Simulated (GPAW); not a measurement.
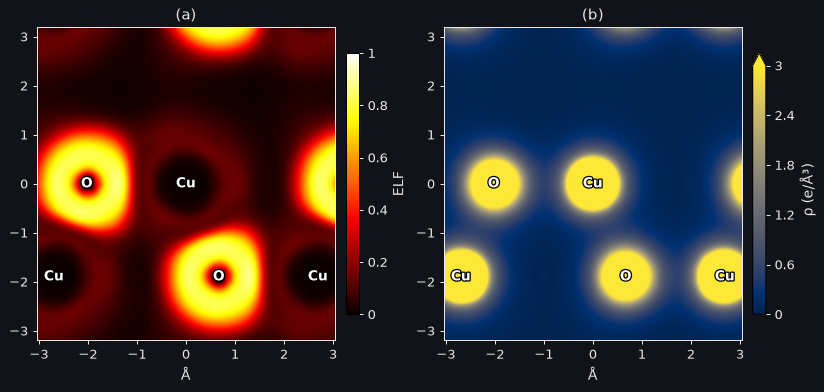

CuO. (a) ELF; (b) valence charge density (pseudo) on the (110) plane of the conventional cell.

Space group P6₃mc; a generated structure, not necessarily the stable one; built by placing these elements on a known structure type; computed pressure about −8 GPa in this cell.

Theory: GPAW 26.7.0, Kohn-Sham DFT of a periodic cell, PBE, GPAW PAW data sets (gpaw-data 1.2.1).

Input

```
from ase import Atoms
from ase.dft.bandgap import bandgap
from ase.io import write
from ase.units import Bohr, GPa
from gpaw import GPAW, PW
from gpaw.elf import elf_from_dft_calculation

atoms = Atoms(['Cu', 'Cu', 'O', 'O'],
              cell=[[3.2880244267, 0.0, 0.0],
                    [-1.6440122134, 2.8475126818, 0.0],
                    [0.0, 0.0, 5.38502486]],
              scaled_positions=[[0.6666666667, 0.3333333333, 0.0],
                                [0.3333333333, 0.6666666667, 0.5],
                                [0.6666666667, 0.3333333333, 0.6252],
                                [0.3333333333, 0.6666666667, 0.1252]],
              pbc=True)

calc = GPAW(mode=PW(800),
            xc='PBE',
            kpts={'size': (9, 9, 5), 'gamma': True},
            occupations={'name': 'fermi-dirac', 'width': 0.05},
            nbands=33,
            convergence={'density': 1e-05, 'energy': 1e-05},
            maxiter=150,
            txt='gpaw.txt')
atoms.calc = calc
energy = atoms.get_potential_energy()
forces = atoms.get_forces()
stress = atoms.get_stress()
calc.write('gs.gpw')
write('result.traj', atoms)
print(f'Energy: {energy:.6f} eV')
print('Forces (eV/A):')
print(forces.round(4))
print('Stress (GPa):', (stress / GPa).round(3))
print('Fermi level:', round(calc.get_fermi_level(), 4), 'eV')
print(f'Gap: {bandgap(calc)[0]:.4f} eV, direct: {bandgap(calc, direct=True)[0]:.4f} eV')

# fields on the real-space grid
write('density.cube', atoms, data=calc.get_pseudo_density() * Bohr**3)
write('potential.cube', atoms, data=calc.get_electrostatic_potential())
write('elf.cube', atoms, data=elf_from_dft_calculation(calc).data)
```

Command:

```sh
OMP_NUM_THREADS=1 python run.py
```

Below, planes, directions and counts refer to the conventional cell (a = 3.29 Å, b = 3.29 Å, c = 5.39 Å, α = 90.00°, β = 90.00°, γ = 120.00°).

What do the fields say about this system?

- The plane passes through Cu and O nuclei.
- Cu–O (2.01 Å): ρ at the midpoint is about 0.56 e/Å³; the ELF peaks at about 0.85 in the valence shell of O, 0.6 Å from its nucleus, and is about 0.20 at the midpoint; no localised pair shows between them.
- Between the atoms the lowest density in this plane is 0.02 e/Å³.

Run time: the PBE single point behind this (4 atoms in its input) took 2 min on one thread of Intel Xeon Platinum 8259CL (Skylake/Cascade Lake). The host was shared, so the time is rough.
